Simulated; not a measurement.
# How fast states decay through BaCaH2I2, part 3 of 3

A new crystal, BaCaH2I2: structure, gap and complex bands. It is built by putting Ca for part of the Ba in the BaHI structure of space group P4/nmm, with the volume rescaled by atomic radii. The parent structure comes from the Materials Project.

PBE DFT, plane waves, PAW files (the session's first sound run).

So far, gap on the k-mesh (eV): step 3 (the bulk crystal and its band edges, PBE) 2.96; step 5 (PBE spin-orbit) 2.79.

The structure was built from a prototype and need not be the compound's stable phase.

**6. Complex bands at another level**

This step: PBE DFT, plane waves, PAW files, spin-orbit coupling; complex bands by layer matching along the plane's normal.

The complex bands at that level, over its own gap, at (0, 0) and (0.5, 0).

input.yaml reads:

```yaml
crystal:
  lattice:
    - [4.284949699, 0.0, 0.0]
    - [0.0, 9.695819957, 0.0]
    - [0.0, 0.0, 4.284949699]
  atoms:
    - { symbol: Ca, position: [0.0, 0.861983641, 0.5] }
    - { symbol: Ba, position: [0.5, 0.1404993162, 0.0] }
    - { symbol: H, position: [0.5, 0.9846878094, 0.5] }
    - { symbol: H, position: [0.0, 0.9846878094, 0.0] }
    - { symbol: I, position: [0.5, 0.7093550665, 0.0] }
    - { symbol: I, position: [0.0, 0.3187863576, 0.5] }
kpoints:
  mp_grid: { grid: [6, 4, 6] }
scf:
  occupations: { method: fixed }
hamiltonian:
  xc: pbe
  pseudopotentials: { kind: paw_fr }
output:
  eigenvalues: true
  transmission:
    leads: [[0, 0]]
    kpoints: [[0.0, 0.0], [0.5, 0.0]]
    e_range: [-1.0, 3.79]
    de: 0.08
magnetization:
  noncollinear: true
  spin_orbit: true
```

On the command line:

```
dft run input.yaml --threads 2 --pin off --max-ram 4096MiB --backend cpu --events-out ev --progress --plain --runs-dir out
```

Numbers of over 12 decimals in the logs are rounded to 6 here.

Log:

```text
[...]
Crystal: 6 atoms, lattice volume = 178.023 Å³
Basis set: ecut = 420 eV, 3449 PW (Γ)
Bands: 68, of which v1, the nominal top of the filled ones, is band 56 counted from 1 (55 counted from 0)
Symmetry: 8 space group operations + 8 with time reversal
[...]
k-points: 30 of 144 (time reversal used)
Projection manifold: j_resolved (fully-relativistic pseudo-atomic orbitals)
[...]
SCF iter   1: F=—  HF=-22864.879134 eV  |F-HF|=—  |Δ(HF+E_count)|=         —  Δρ=1.28e-1  dr2=2.35e2  dr2_m=0.00e0 (ungated)  ethr=3.10e-3  |M|=0.00e0 ∫|m|=0.00e0 μB  |m|>n=0.0e0 m-floor=0.0e0 τ_xc=0.0e0  β_m=0.30  ⟨swp⟩=12.6  Hψ=13471  notcnv=0  defer=257
[...]
SCF iter  11: F=-22841.625635 eV  HF=-22841.625635 eV  |F-HF|=1.88e-8  |Δ(HF+E_count)|=   1.48e-8  Δρ=4.38e-6  dr2=4.48e-8  dr2_m=0.00e0 (ungated)  ethr=1.79e-10  |M|=0.00e0 ∫|m|=0.00e0 μB  |m|>n=0.0e0 m-floor=0.0e0 τ_xc=0.0e0  ⟨swp⟩=20.6  Hψ=16429  notcnv=0
SCF 1 converged in 11 iterations: F = -22841.625635 eV  dr2 = 4.48e-8
[...]
transmission: 6 of 12 steps passed
transmission: 12 of 12 steps passed
SCF converged after 11 iterations
Magnetization: |M| = 0.0000 μB,  M = (+0.0000, +0.0000, +0.0000) μB
Absolute magnetization: 0.0000 μB (∫|m|)
  site 0: m = (+0.0000, +0.0000, +0.0000) μB, |m| = 0.0000 μB  (R = 1.01 Å)
  site 1: m = (+0.0000, +0.0000, +0.0000) μB, |m| = 0.0000 μB  (R = 1.08 Å)
  site 2: m = (+0.0000, +0.0000, +0.0000) μB, |m| = 0.0000 μB  (R = 1.01 Å)
  site 3: m = (+0.0000, +0.0000, +0.0000) μB, |m| = 0.0000 μB  (R = 1.01 Å)
  site 4: m = (+0.0000, +0.0000, +0.0000) μB, |m| = 0.0000 μB  (R = 1.39 Å)
  site 5: m = (+0.0000, +0.0000, +0.0000) μB, |m| = 0.0000 μB  (R = 1.44 Å)
Free energy (F): -22841.625635 eV
[...]
Internal energy: -22841.625635 eV  (E = F + TS)
E sigma→0 (E₀):  -22841.625635 eV
Fermi energy:    4.490387 eV
[...]
--- Band table (eV; the first three rows and the last of 30) ---
  k-point 0: bands = [... 52 lower, 4.0328, 4.0328, 4.1230, 4.1230, 7.6571, 7.6571, 8.3431, 8.3431, ... 8 higher]
  k-point 1: bands = [... 52 lower, 3.9210, 3.9777, 4.2210, 4.2253, 7.9596, 7.9906, 8.1475, 8.1728, ... 8 higher]
  k-point 2: bands = [... 52 lower, 3.8880, 3.9576, 4.2143, 4.2278, 7.9547, 7.9574, 8.2993, 8.3026, ... 8 higher]
  k-point 29: bands = [... 52 lower, 3.5021, 3.5021, 3.5170, 3.5170, 7.5777, 7.5777, 8.8367, 8.8367, ... 8 higher]
--- Transmission ---
  basis      : 367 plane waves across, 6 finite elements along
  points     : 2, as listed
[...]
channels       : 0.000000e0 of both spins
[...]
slowest decay  : 0.3088 /Å at (0.0000, 0.0000)
```

Wall time 16 min (2 threads of Arm Neoverse V1, shared host); peak memory 3.1 GiB; 30 min of CPU time.

This step gave:

* level to which the leads are filled: 1.395 eV from the Fermi level
* decay constant at the filling level, zone centre: 0.3088 Å⁻¹
* decay constant at the filling level, slowest listed point: 0.3088 Å⁻¹

Spin spinor, k parallel (0, 0); values up to 1.5 1/Å, a degenerate pair printed once or twice; energies at which all values exceed this have no row. Im kz of the slowest decaying states against energy, zero at the highest filled level on the SCF mesh:

| energy (eV) | decay 1 (Å⁻¹) | decay 2 (Å⁻¹) | decay 3 (Å⁻¹) | decay 4 (Å⁻¹) |
| --- | --- | --- | --- | --- |
| -1.000 | 0.159 | 0.370 | 0.373 | 0.396 |
| -0.520 | 0.196 | 0.337 | 0.346 | 0.407 |
| -0.040 | 0.228 | 0.314 | 0.324 | 0.367 |
| 0.520 | 0.284 | 0.334 | 0.406 | 0.415 |
| 1.000 | 0.304 | 0.332 | 0.419 | 0.426 |
| 1.480 | 0.308 | 0.325 | 0.415 | 0.421 |
| 1.960 | 0.291 | 0.317 | 0.399 | 0.403 |
| 2.520 | 0.239 | 0.304 | 0.367 | 0.368 |
| 3.000 | 0.137 | 0.283 | 0.321 | 0.322 |
| 3.480 | 0.250 | 0.301 | 0.305 | 0.367 |

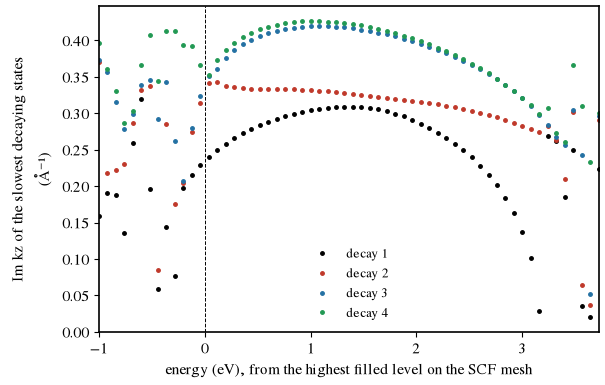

Im kz of the slowest decaying states, plotted against energy.

Spin spinor, k parallel (0.5, 0); values up to 1.5 1/Å, a degenerate pair printed once or twice; energies at which all values exceed this have no row. Table of Im kz of the slowest decaying states by energy, zero at the highest filled level on the SCF mesh:

| energy (eV) | decay 1 (Å⁻¹) | decay 2 (Å⁻¹) | decay 3 (Å⁻¹) | decay 4 (Å⁻¹) |
| --- | --- | --- | --- | --- |
| -1.000 | 0.0687 | 0.213 | 0.315 | 0.463 |
| -0.520 | 0.136 | 0.142 | 0.379 | 0.408 |
| -0.040 | 0.182 | 0.300 | 0.302 | 0.417 |
| 0.520 | 0.287 | 0.348 | 0.396 | 0.423 |
| 1.000 | 0.317 | 0.365 | 0.403 | 0.454 |
| 1.480 | 0.330 | 0.369 | 0.370 | 0.458 |
| 1.960 | 0.315 | 0.331 | 0.363 | 0.442 |
| 2.520 | 0.196 | 0.320 | 0.341 | 0.405 |
| 3.000 | 0.293 | 0.306 | 0.345 | 0.355 |
| 3.480 | 0.127 | 0.227 | 0.269 | 0.286 |

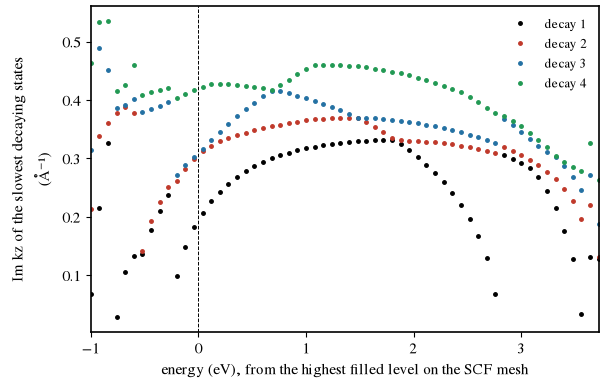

Im kz of the slowest decaying states, plotted against energy.

At the listed wavevectors the last open channel is at -0.28 eV and the next at +2.84 eV on the grid. At +1.40 eV, the grid energy nearest the filling level (the middle of the gap on the SCF mesh), the slowest state at the listed wavevectors decays with κ = 0.309 Å⁻¹, its amplitude falling by e over 3.2 Å; the first such run, plane (100), gave 0.312 Å⁻¹.

**7. A check of the settings: basis.ecutwfc = "44.1 Ry"**

This step: PBE DFT, plane waves, PAW files; complex bands by layer matching along the plane's normal; changed: basis.ecutwfc = "44.1 Ry".

This run repeats an earlier one, its twin (the complex run, plane (100)), with one setting changed (basis.ecutwfc; files written aside). It is meant to test whether the cutoff is converged. Where the input is shown as a difference, that is against the step before, not the twin.

Changes to input.yaml since step 6:

```diff
@@ -18,3 +18,2 @@
   xc: pbe
-  pseudopotentials: { kind: paw_fr }
 output:
@@ -23,7 +22,6 @@
     leads: [[0, 0]]
-    kpoints: [[0.0, 0.0], [0.5, 0.0]]
-    e_range: [-1.0, 3.79]
+    kpoints: [[0.0, 0.0], [-0.5, 0.0]]
+    e_range: [-1.0, 3.96]
     de: 0.08
-magnetization:
-  noncollinear: true
-  spin_orbit: true
+basis:
+  ecutwfc: "44.1 Ry"
```

Log:

```text
[...]
Crystal: 6 atoms, lattice volume = 178.023 Å³
Basis set: ecut = 600.011067 eV, 5935 PW (Γ)
Bands: 34, of which v1, the nominal top of the filled ones, is band 28 counted from 1 (27 counted from 0)
Symmetry: 8 space group operations
[...]
k-points: 30 of 144 (time reversal used)
[...]
SCF iter   1: F=—  HF=-22830.758987 eV  |F-HF|=—  |Δ(HF+E_count)|=         —  Δρ=1.15e-3  dr2=2.74e-3  ethr=1.77e-3  ⟨swp⟩=6.9  Hψ=4373  notcnv=0  defer=111
[...]
SCF iter   6: F=-22830.761231 eV  HF=-22830.761231 eV  |F-HF|=8.20e-9  |Δ(HF+E_count)|=   3.34e-7  Δρ=4.03e-6  dr2=4.38e-8  ethr=1.79e-10  ⟨swp⟩=17.0  Hψ=6450  notcnv=0
SCF 1 converged in 6 iterations: F = -22830.761231 eV  dr2 = 4.38e-8
[...]
transmission: 7 of 14 steps passed
transmission: 14 of 14 steps passed
SCF converged after 6 iterations
Free energy (F): -22830.761231 eV
[...]
Internal energy: -22830.761231 eV  (E = F + TS)
E sigma→0 (E₀):  -22830.761231 eV
Fermi energy:    4.317438 eV
[...]
--- Band table (eV; the first three rows and the last of 30) ---
  k-point 0: bands = [... 24 lower, 3.7146, 3.7462, 3.7998, 3.7998, 7.6551, 8.3381, 8.8788, 8.8788, ... 2 higher]
  k-point 1: bands = [... 24 lower, 3.6238, 3.7238, 3.7952, 4.0520, 7.9731, 8.1569, 8.6775, 8.6971, ... 2 higher]
  k-point 2: bands = [... 24 lower, 3.5657, 3.7033, 3.8144, 4.0653, 7.9540, 8.3001, 8.5612, 8.9242, ... 2 higher]
  k-point 29: bands = [... 24 lower, 2.9865, 3.3145, 3.4326, 3.4326, 7.5760, 8.8381, 8.8678, 9.7147, ... 2 higher]
--- Transmission ---
  basis      : 523 plane waves across, 7 finite elements along
  points     : 2, as listed
[...]
channels       : 0.000000e0 a spin
[...]
slowest decay  : 0.3117 /Å at (0.0000, 0.0000)
```

The job ended after 5.4 min (2 threads; peak memory 2.5 GiB; 11 min of CPU time).

Numbers from this step:

```
free energy                                               : -22830.7612 eV
Fermi energy                                              : 4.317 eV
gap on the k-mesh                                         : 2.961 eV
level to which the leads are filled                       : 1.480 eV from the Fermi level
decay constant at the filling level, zone centre          : 0.3117 Å⁻¹
decay constant at the filling level, slowest listed point : 0.3117 Å⁻¹
```

K parallel (0, 0); values up to 1.5 1/Å, a degenerate pair printed once or twice; energies at which all values exceed this have no row. The Im kz of the slowest decaying states by energy, zero at the highest filled level on the SCF mesh:

| energy (eV) | decay 1 (Å⁻¹) | decay 2 (Å⁻¹) | decay 3 (Å⁻¹) | decay 4 (Å⁻¹) |
| --- | --- | --- | --- | --- |
| -1.000 | 0.126 | 0.414 | 0.522 | 0.560 |
| -0.520 | 0.00571 | 0.111 | 0.280 | 0.411 |
| -0.040 | 0.229 | 0.286 | 0.419 | 0.481 |
| 0.520 | 0.282 | 0.346 | 0.403 | 0.594 |
| 1.000 | 0.304 | 0.339 | 0.423 | 0.577 |
| 1.480 | 0.312 | 0.331 | 0.422 | 0.552 |
| 1.960 | 0.301 | 0.322 | 0.408 | 0.521 |
| 2.520 | 0.260 | 0.310 | 0.379 | 0.470 |
| 3.000 | 0.186 | 0.292 | 0.340 | 0.405 |
| 3.480 | 0.264 | 0.266 | 0.283 | 0.409 |

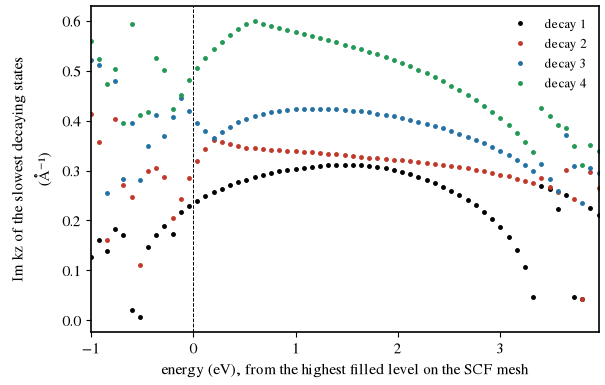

Im kz of the slowest decaying states against energy.

K parallel (-0.5, 0); values up to 1.5 1/Å, a degenerate pair printed once or twice; energies at which all values exceed this have no row. Im kz of the slowest decaying states against energy, zero at the highest filled level on the SCF mesh:

| energy (eV) | decay 1 (Å⁻¹) | decay 2 (Å⁻¹) | decay 3 (Å⁻¹) | decay 4 (Å⁻¹) |
| --- | --- | --- | --- | --- |
| -1.000 | 0.244 | 0.429 | 0.474 | 0.846 |
| -0.520 | 0.173 | 0.347 | 0.371 | 0.389 |
| -0.040 | 0.211 | 0.305 | 0.404 | 0.423 |
| 0.520 | 0.302 | 0.343 | 0.354 | 0.427 |
| 1.000 | 0.319 | 0.371 | 0.412 | 0.422 |
| 1.480 | 0.331 | 0.376 | 0.383 | 0.459 |
| 1.960 | 0.333 | 0.337 | 0.370 | 0.448 |
| 2.520 | 0.244 | 0.325 | 0.351 | 0.419 |
| 3.000 | 0.306 | 0.322 | 0.371 | 0.376 |
| 3.480 | 0.219 | 0.266 | 0.306 | 0.320 |

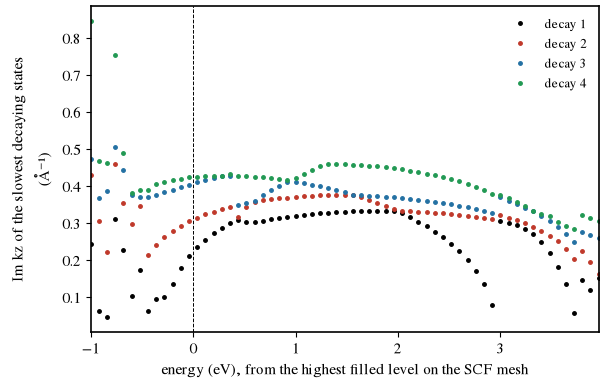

Im kz of the slowest decaying states, plotted against energy.

The least decay constant is 0.312 Å⁻¹ against 0.312 Å⁻¹ in the twin: no change within 1 %, at 2.5 times the CPU time.

**8. What came out**

| Property | Result |
| --- | --- |
| band gap | 2.96 eV |
| least decay constant at mid-gap, normal to (100) | 0.312 Å⁻¹ |
| least decay constant, with spin-orbit coupling | 0.309 Å⁻¹ |

**Reading.** With PBE, the slowest decay at the wavevectors tried is κ = 0.312 Å⁻¹, normal to (100). Through such a film the transmission near mid-gap falls as exp(−2κd), a factor of ten every 3.7 Å. A free electron under a barrier of half the gap would need a mass of 0.25 mₑ to decay at this rate. With spin-orbit coupling the gap goes from 2.96 to 2.79 eV and the decay constant, over the first 2 listed wavevectors (which shift with the band edges), from 0.312 to 0.309 Å⁻¹. The compound is made up by substitution; its stability against other phases and against distortions of the cell's symmetry was not tested. A semilocal functional narrows gaps, so real decay constants are likely larger.

[Logs are printed without paths, hosts, clocks, repeated set-up lines and the standing remarks that a program may print on its own settings, such as how far it seeks lower states.]

[Hosts, paths, dates, database ids (printed as entryN), source tags and the programs' standing remarks are cut or masked in the printed files.]

[New means built here by substitution; the compound itself may be known and measured.]
